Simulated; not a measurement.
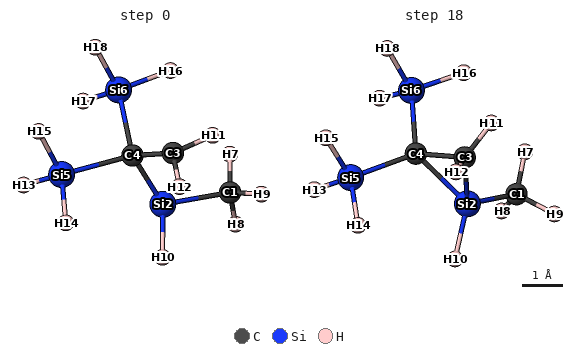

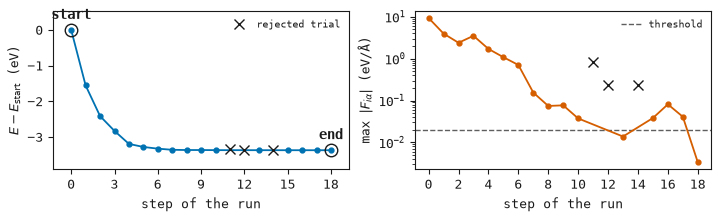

First and last geometry of a relaxation of C$_{3}$H$_{12}$Si$_{3}$, with the history of the run. The picture is a ball-and-stick view, seen at a tilt.

The run prepares the start of a later molecular dynamics calculation, from a guessed geometry.

Theory: RKS B3LYP/STO-3G.

The input:
```yaml
crystal:
  periodic: [false, false, false]
  atoms:
    - { symbol: C, position_ang: [2.1167, 0.6718, 1.377] }
    - { symbol: Si, position_ang: [0.9676, 0.8346, -0.1318] }
    - { symbol: C, position_ang: [0.4852, -1.3795, -0.4986] }
    - { symbol: C, position_ang: [-0.3363, -0.2245, -0.3523] }
    - { symbol: Si, position_ang: [-1.4558, 0.1868, -1.9076] }
    - { symbol: Si, position_ang: [-1.6328, -0.2609, 1.1044] }
    - { symbol: H, position_ang: [1.5196, 0.5334, 2.2804] }
    - { symbol: H, position_ang: [2.6643, 1.6646, 1.5015] }
    - { symbol: H, position_ang: [2.8003, -0.0759, 1.2977] }
    - { symbol: H, position_ang: [1.7775, 1.1111, -1.3214] }
    - { symbol: H, position_ang: [1.0122, -1.7807, 0.4146] }
    - { symbol: H, position_ang: [1.1444, -1.4872, -1.3651] }
    - { symbol: H, position_ang: [-2.1157, 1.5636, -1.7362] }
    - { symbol: H, position_ang: [-0.6206, 0.2382, -3.0789] }
    - { symbol: H, position_ang: [-2.5277, -0.8284, -2.0939] }
    - { symbol: H, position_ang: [-0.8993, -0.5777, 2.3734] }
    - { symbol: H, position_ang: [-2.2315, 1.092, 1.2865] }
    - { symbol: H, position_ang: [-2.7055, -1.27, 0.9021] }
basis:
  gaussian: { orbitals: STO-3G }
hamiltonian:
  xc: b3lyp
relax:
  f_tol: 0.02
  max_steps: 40
scf:
  lower_state_search: "off"
output:
  orbitals: {}
```

Run as
```bash
dft run input.yaml --threads 1 --pin off --max-ram 2048MiB --backend cpu --events-out ev --progress --plain --runs-dir out
```

### Did the run converge, and what did it change?

It converged. The energy falls by 3.368 eV in 15 accepted moves (18 points after the start). Largest force component: 9.4 eV/Å at the start, 0.0033 eV/Å at the end. The line search rejected the trial steps at points 11, 12, 14 of the run, counted from 0. The forces were under the threshold at step 13 (counted from 0), but the run went on from there. The largest move after the best rigid fit is that of H9, 0.75 Å. By element the largest moves are H 0.75 Å, Si 0.58 Å, C 0.16 Å. Near-neighbour distances that change, for instance: Si2–C3 2.296 → 1.834 Å, C3–C4 1.425 → 1.592 Å, Si2–C4 1.694 → 1.852 Å, Si5–H13 1.536 → 1.446 Å. New bonds form, among them: Si2–C3 (2.30 → 1.83 Å). Bond angles that change, for instance: Si2–C4–C3 94.4° → 63.8°, Si5–C4–Si6 102.5° → 114.2°, Si2–C4–Si6 115.2° → 120.3°. The run took 78 s on 1 thread of Arm Neoverse V1, on a shared host, peak memory 0.12 GiB.

```
step  E − E(0), eV  largest force component, eV/Å      note
   0        0.0000                         9.3652          
   1       -1.5539                         3.9672          
   2       -2.4117                         2.3967          
   3       -2.8273                         3.5149          
   4       -3.1907                         1.7090          
   5       -3.2764                         1.0828          
   6       -3.3239                         0.7071          
   7       -3.3559                         0.1549          
   8       -3.3626                         0.0741          
   9       -3.3626                         0.0767          
  10       -3.3656                         0.0373          
  11       -3.3382                         0.8401  rejected
  12       -3.3526                         0.2386  rejected
  13       -3.3669                         0.0138          
  14       -3.3659                         0.2340  rejected
  15       -3.3676                         0.0382          
  16       -3.3678                         0.0812          
  17       -3.3680                         0.0409          
  18       -3.3682                         0.0033
```

Limits of the set-up: STO-3G is a minimal basis, so the numbers are rough.
